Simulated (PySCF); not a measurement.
C₂H₆Cl₂Si₂: core-level calculation

System: C₂H₆Cl₂Si₂.
Method: delta-SCF UKS PBE0, pcX-2 on the ionised atom, pcseg-1 elsewhere, spin-free X2C (PySCF 2.14.0).

Figures and captions count atoms from 1; the log counts them from 0 in places.

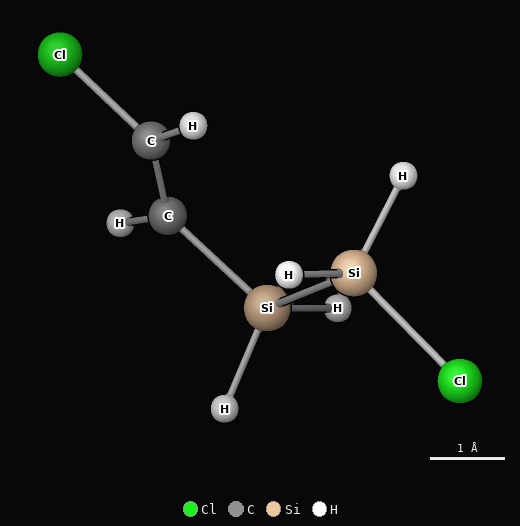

**Figure 1.** The structure as given in the input (ball-and-stick view, seen at a tilt). Bond lengths as drawn: Cl–Si 2.08 Å, C–C 1.34 Å, C–Cl 1.72 Å, C–H 1.10 Å, C–Si 1.87 Å, H–Si 1.49 to 1.50 Å and Si–Si 2.34 Å.

**The input**
```
{"job": {"kind": "xps", "xc": "PBE0"}, "charge": 0, "multiplicity": 1}
Cl     0.257957     0.560467     1.287367
C     -1.363776    -0.021939     1.346190
C     -1.730667    -1.252436     0.979278
Si    -3.501311    -1.856073     1.055193
Si    -4.927161    -0.173458     1.847374
Cl    -6.850176    -0.958605     1.859169
H     -2.055026     0.739278     1.723793
H     -0.948207    -1.929330     0.615060
H     -3.611914    -3.041432     1.960885
H     -3.965128    -2.276446    -0.303235
H     -4.914323     1.033762     0.969210
H     -4.577565     0.248353     3.236186
```

The first line tells a small driver script what to run in PySCF; the rest is the geometry in Å.

Hardware: 1 CPU thread, shared host.

Command:
```bash
OMP_NUM_THREADS=1 python <driver script> task.json out
```

**Output**
```
ground state, core basis on atom 0 (Cl), 172 functions
  cycle   1  E = -1582.32458714  |g| = 3.56e-01
  cycle   2  E = -1582.30262416  |g| = 4.64e-01
  cycle   3  E = -1582.35887963  |g| = 8.66e-02
  cycle   4  E = -1582.36074662  |g| = 3.10e-02
  cycle   5  E = -1582.36100804  |g| = 5.55e-03
  cycle   6  E = -1582.36101611  |g| = 1.66e-03
  cycle   7  E = -1582.36101490  |g| = 6.28e-04
  cycle   8  E = -1582.36101545  |g| = 1.13e-04
  E(ground) = -1582.36044459 Eh
hole in Cl 1s of atom 0
  cycle   1  E = -1477.25292634  |g| = 5.51e+00
  cycle   2  E = -1476.27373384  |g| = 2.39e+00
[... 118 cycles left out ...]
  cycle   1  E = -1574.32211367  |g| = 1.66e+00
  cycle   2  E = -1574.14662834  |g| = 1.24e+00
  cycle   3  E = -1574.70704092  |g| = 3.30e-01
  cycle   4  E = -1574.78414430  |g| = 9.25e-02
  cycle   5  E = -1574.78737832  |g| = 5.89e-02
  cycle   6  E = -1574.78917283  |g| = 1.70e-02
  cycle   7  E = -1574.78932130  |g| = 6.78e-03
  cycle   8  E = -1574.78934340  |g| = 2.70e-03
  cycle   9  E = -1574.78934810  |g| = 6.94e-04
  cycle  10  E = -1574.78934850  |g| = 3.39e-04
  E(ion) = -1574.78892253 Eh   <S^2> = 0.7524   hole on atom = 1.001   binding energy = 205.992 eV
  2p3/2 = 205.341 eV   2p1/2 = 206.987 eV
```

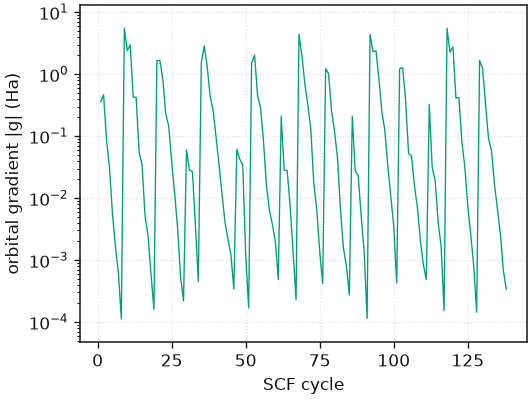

**Figure 2.** Convergence of the self-consistent field: orbital gradient |g| against the SCF cycle. All cycles printed in the log are drawn one after another.

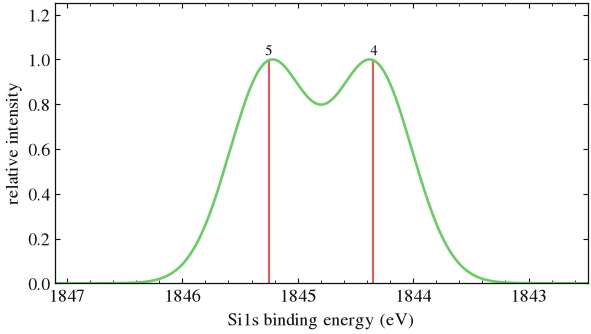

**Figure 3.** Si1s binding energies by ΔSCF of the atoms computed, labelled by atom number, with a Gaussian envelope of 0.8 eV full width. They run from 1844.35 eV (atom 4) to 1845.25 eV (atom 5).

**Key numbers**

```csv
quantity,value
outcome,converged
wall time,2 min
peak memory,0.68 GiB
```

Hardware used: one thread of Arm Neoverse V1. The machine was shared with other jobs.
